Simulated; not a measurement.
**CH$_{6}$B$_{2}$ClFSi: nudged elastic band (part 2 of 2)**

CH$_{6}$B$_{2}$ClFSi, SMILES CB(Cl)B(F)[SiH3]; RKS PBE-D4/STO-3G. It belongs to a series of runs on one base structure; here: band between the two ends.

Geometry of the input (Å):
```
C  0.9005  -1.7954  -0.0735
B  0.0253  -0.7530  -0.8749
Cl -1.3764  -1.4010  -1.8160
B  0.1383  0.9125  -0.7581
F  0.7708  1.6915  -1.6293
Si -0.7604  1.7139  0.8462
H  0.4973  -1.8725  0.9596
H  0.8758  -2.8125  -0.5051
H  1.9536  -1.4722  0.0262
H  0.1649  1.7081  1.9736
H  -1.9226  0.9342  1.2465
H  -1.1898  3.0911  0.6387
```

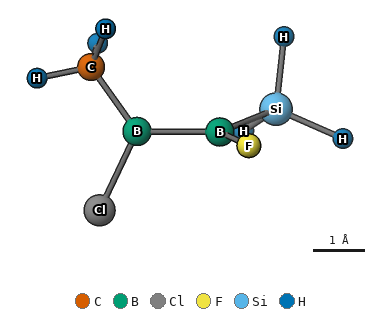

The input geometry (ball-and-stick view, seen at a tilt).

### The program's output, continued
```
NEB iter  37: max|band force component| = 7.280e-2 eV/Å  barrier→ = 0.1884 eV  barrier← = 0.1874 eV  CI = image 3  Δτ_max = 0.0006 Å  (81 SCF iters)
the calculation of the forces begins
reference -25293.78210673 eV, -929.5293476809 hartree; 31, 31 occupied and 13, 13 virtual orbitals, 614 factors
615 factors; integrals over basis functions are off by at most 3.8e-5 eV
mean field evaluation 1280: about -25292.4411 eV, gradient 1.9e1 eV
mean field -25293.63672371 eV, -929.5240049534 hartree, gradient 1.9e-5 eV, S^2 0.000000; 1 other end points of the search recorded, 0 dependent functions left out
the calculation of the forces begins
reference -25293.63674805 eV, -929.5240058481 hartree; 31, 31 occupied and 13, 13 virtual orbitals, 615 factors
NEB iter  38: max|band force component| = 4.761e-2 eV/Å  barrier→ = 0.1883 eV  barrier← = 0.1873 eV  CI = image 3  Δτ_max = 0.0000 Å  (203 SCF iters)
```

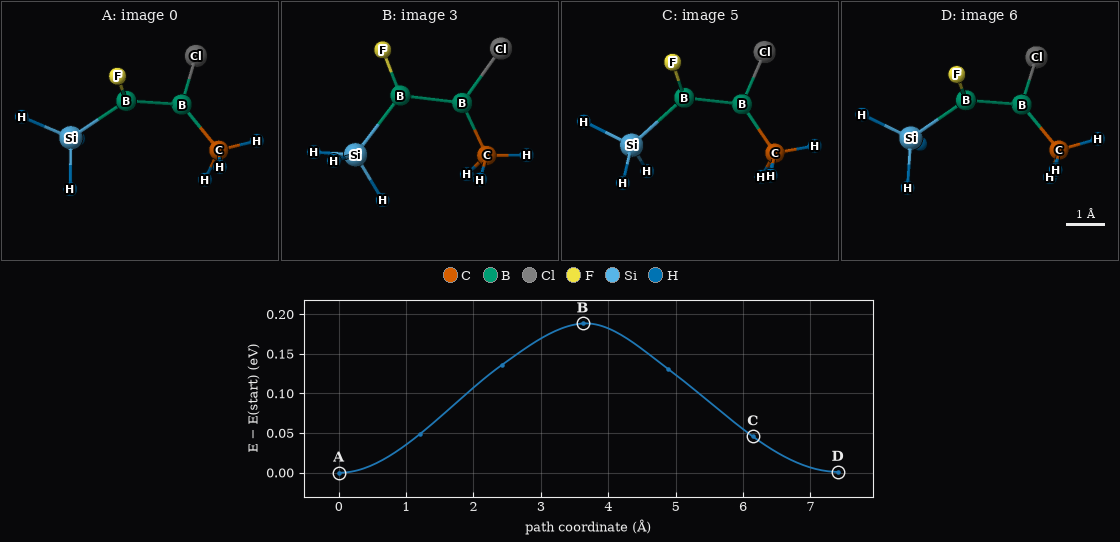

Images of the last band (counted from 0; ball-and-stick, seen on its broad side) above the energy along the path; the line is a cubic interpolation that uses the forces. The highest image is number 3, 0.188 eV above the start and 0.187 eV above the end (the climbing image); the end lies 0.001 eV above the start. The path is 7.40 Å long. The band converged in 38 iterations.

```
Total energy: -25293.91848845 eV, -929.5343596167 hartree
Atom 0 at     0.802112    -1.612337     0.078893 Å, force     0.005403    -0.009033     0.005837 eV/Å
Atom 1 at     0.099125    -0.811729    -1.077923 Å, force    -0.003513    -0.004849     0.014079 eV/Å
Atom 2 at    -0.025988    -1.599265    -2.696108 Å, force    -0.011869     0.027064    -0.003433 eV/Å
Atom 3 at    -0.567027     0.753650    -0.854962 Å, force     0.008794    -0.000666     0.012106 eV/Å
Atom 4 at    -1.125122     1.373732    -1.891286 Å, force     0.014012     0.003943     0.015410 eV/Å
Atom 5 at    -0.515719     1.626513     0.942804 Å, force    -0.005458     0.000872     0.008849 eV/Å
Atom 6 at     0.077854    -1.751202     0.909245 Å, force     0.013454    -0.025357     0.008551 eV/Å
Atom 7 at     1.207579    -2.599939    -0.199596 Å, force    -0.001131    -0.010325    -0.031383 eV/Å
Atom 8 at     1.620730    -1.000933     0.511794 Å, force     0.012328    -0.015618     0.000554 eV/Å
Atom 9 at     0.109621     0.749618     1.919725 Å, force    -0.006071     0.021696     0.033899 eV/Å
Atom 10 at    -1.847428     1.943670     1.444654 Å, force    -0.016436     0.009260    -0.020191 eV/Å
Atom 11 at     0.241363     2.873222     0.946661 Å, force    -0.009513     0.003013    -0.044277 eV/Å
Dipole moment:    -0.003349     0.145397     0.194129 e Å
this run last wrote the band of iteration 38 to [file]
```

### The last band as extended XYZ (Å, eV, eV/Å)
```
12
Properties=species:S:1:pos:R:3:forces:R:3 image=0 energy=-25294.10678
C     0.9005   -1.7954   -0.0735   -0.0050   0.0062  -0.0081
B     0.0253   -0.7530   -0.8749    0.0079  -0.0101   0.0085
Cl   -1.3764   -1.4010   -1.8160   -0.0034  -0.0014  -0.0048
B     0.1383    0.9125   -0.7581   -0.0068   0.0042   0.0132
F     0.7708    1.6915   -1.6293    0.0045   0.0001  -0.0067
Si   -0.7604    1.7139    0.8462   -0.0020  -0.0008  -0.0003
H     0.4973   -1.8725    0.9596   -0.0004   0.0012  -0.0005
H     0.8758   -2.8125   -0.5051    0.0013  -0.0019   0.0013
H     1.9536   -1.4722    0.0262    0.0011   0.0018  -0.0009
H     0.1649    1.7081    1.9736    0.0000  -0.0002  -0.0010
H    -1.9226    0.9342    1.2465    0.0006   0.0020  -0.0005
H    -1.1898    3.0911    0.6387    0.0021  -0.0011  -0.0003
12
Properties=species:S:1:pos:R:3:forces:R:3 image=1 energy=-25294.05761
C     0.8852   -1.7440   -0.0055   -0.0051   0.0241  -0.0003
B     0.0446   -0.8017   -0.9533   -0.0171   0.0215   0.0226
Cl   -1.0071   -1.6003   -2.1895   -0.0293   0.0042   0.0503
B    -0.0891    0.8808   -0.8232    0.0068  -0.0129   0.0278
F     0.1802    1.6769   -1.8550    0.0678  -0.0179  -0.0120
Si   -0.6809    1.7051    0.9068   -0.0036  -0.0113  -0.0101
H     0.3399   -1.8225    0.9610    0.0102   0.0069   0.0009
H     1.0214   -2.7724   -0.3865   -0.0109   0.0337  -0.0252
H     1.8769   -1.3181    0.2402   -0.0065   0.0227  -0.0090
H     0.2304    1.3326    1.9821   -0.0015  -0.0279  -0.0201
H    -2.0069    1.2472    1.3009    0.0019  -0.0277  -0.0183
H    -0.7174    3.1614    0.8558   -0.0127  -0.0154  -0.0067
12
Properties=species:S:1:pos:R:3:forces:R:3 image=2 energy=-25293.97109
C     0.8509   -1.6829    0.0421   -0.0058   0.0213   0.0046
B     0.0663   -0.8264   -1.0233   -0.0148   0.0166   0.0254
Cl   -0.5359   -1.6824   -2.4965   -0.0353   0.0143   0.0405
B    -0.3339    0.8285   -0.8497    0.0259  -0.0041   0.0219
F    -0.4799    1.5740   -1.9430    0.0513  -0.0110  -0.0104
Si   -0.5895    1.6766    0.9464    0.0001  -0.0163  -0.0038
H     0.2039   -1.7792    0.9414    0.0149  -0.0037   0.0101
H     1.1264   -2.7015   -0.2843   -0.0107   0.0283  -0.0303
H     1.7637   -1.1606    0.3915   -0.0080   0.0226  -0.0088
H     0.2139    1.0157    1.9645   -0.0056  -0.0229  -0.0052
H    -1.9790    1.5933    1.3818   -0.0009  -0.0281  -0.0154
H    -0.2298    3.0899    0.9631   -0.0112  -0.0169  -0.0285
12
Properties=species:S:1:pos:R:3:forces:R:3 image=3 energy=-25293.91846
C     0.8021   -1.6123    0.0789    0.0054  -0.0090   0.0058
B     0.0991   -0.8117   -1.0779   -0.0035  -0.0048   0.0141
Cl   -0.0260   -1.5993   -2.6961   -0.0119   0.0271  -0.0034
B    -0.5670    0.7537   -0.8550    0.0088  -0.0007   0.0121
F    -1.1251    1.3737   -1.8913    0.0140   0.0039   0.0154
Si   -0.5157    1.6265    0.9428   -0.0055   0.0009   0.0088
H     0.0779   -1.7512    0.9092    0.0135  -0.0254   0.0086
H     1.2076   -2.5999   -0.1996   -0.0011  -0.0103  -0.0314
H     1.6207   -1.0009    0.5118    0.0123  -0.0156   0.0006
H     0.1096    0.7496    1.9197   -0.0061   0.0217   0.0339
H    -1.8474    1.9437    1.4447   -0.0164   0.0093  -0.0202
H     0.2414    2.8732    0.9467   -0.0095   0.0030  -0.0443
12
Properties=species:S:1:pos:R:3:forces:R:3 image=4 energy=-25293.97533
C     0.9317   -1.6195    0.0395   -0.0019   0.0129  -0.0120
B     0.0609   -0.8257   -1.0079   -0.0174  -0.0032   0.0048
Cl   -0.6317   -1.7669   -2.3866   -0.0337  -0.0142   0.0213
B    -0.4025    0.8105   -0.8723    0.0200  -0.0121   0.0239
F    -0.6235    1.5305   -1.9697    0.0638   0.0017   0.0234
Si   -0.6295    1.6426    0.9331   -0.0064  -0.0199   0.0083
H     0.3114   -1.7571    0.9530    0.0141   0.0003  -0.0080
H     1.2557   -2.6209   -0.2949    0.0083   0.0162  -0.0160
H     1.8197   -1.0451    0.3689   -0.0136   0.0273  -0.0242
H    -0.4801    0.6480    1.9834   -0.0217  -0.0012   0.0295
H    -1.9241    2.2867    1.1192    0.0032   0.0012  -0.0227
H     0.3891    2.6617    1.1683   -0.0148  -0.0091  -0.0281
12
Properties=species:S:1:pos:R:3:forces:R:3 image=5 energy=-25294.06096
C     1.0268   -1.6442   -0.0071   -0.0042   0.0138  -0.0127
B     0.0251   -0.8251   -0.9117   -0.0142   0.0042   0.0016
Cl   -1.1236   -1.7845   -1.9301   -0.0292  -0.0158   0.0392
B    -0.2416    0.8397   -0.8805    0.0108  -0.0144   0.0221
F    -0.1663    1.5986   -1.9699    0.0647   0.0060   0.0184
Si   -0.7273    1.6648    0.8811   -0.0072  -0.0217  -0.0016
H     0.5388   -1.7969    0.9813    0.0085   0.0093  -0.0106
H     1.2624   -2.6485   -0.4039    0.0055   0.0157  -0.0089
H     1.9714   -1.1052    0.1943   -0.0143   0.0265  -0.0225
H    -1.1249    0.6534    1.8480   -0.0214  -0.0091   0.0090
H    -1.8012    2.6468    0.7936    0.0122  -0.0079  -0.0151
H     0.4374    2.3459    1.4389   -0.0112  -0.0066  -0.0190
12
Properties=species:S:1:pos:R:3:forces:R:3 image=6 energy=-25294.10579
C     1.1051   -1.6798   -0.0799   -0.0097   0.0010  -0.0119
B    -0.0256   -0.8361   -0.7906    0.0013  -0.0059   0.0124
Cl   -1.4682   -1.7461   -1.3941    0.0027   0.0020  -0.0018
B    -0.1190    0.8334   -0.8436   -0.0064   0.0067   0.0019
F     0.2416    1.5789   -1.8831    0.0027  -0.0010  -0.0024
Si   -0.8224    1.7038    0.8216   -0.0027  -0.0131  -0.0051
H     0.8074   -1.8567    0.9762   -0.0006   0.0049   0.0025
H     1.2443   -2.6770   -0.5375    0.0019  -0.0036   0.0013
H     2.0787   -1.1576   -0.0555    0.0058   0.0016   0.0004
H    -1.7072    0.8122    1.5569    0.0009   0.0008  -0.0017
H    -1.5465    2.9401    0.5558   -0.0027   0.0059  -0.0012
H     0.2889    2.0299    1.7078    0.0067   0.0007   0.0056
```

### Summary

```json
{"quantity": "outcome", "value": "converged"}
{"quantity": "highest image above the start", "value": "0.188 eV"}
{"quantity": "highest image above the end", "value": "0.187 eV"}
{"quantity": "wall time", "value": "7.5 min"}
{"quantity": "peak memory", "value": "0.1 GiB"}
```

Whether the highest image is a saddle point, and of what order, was not checked.
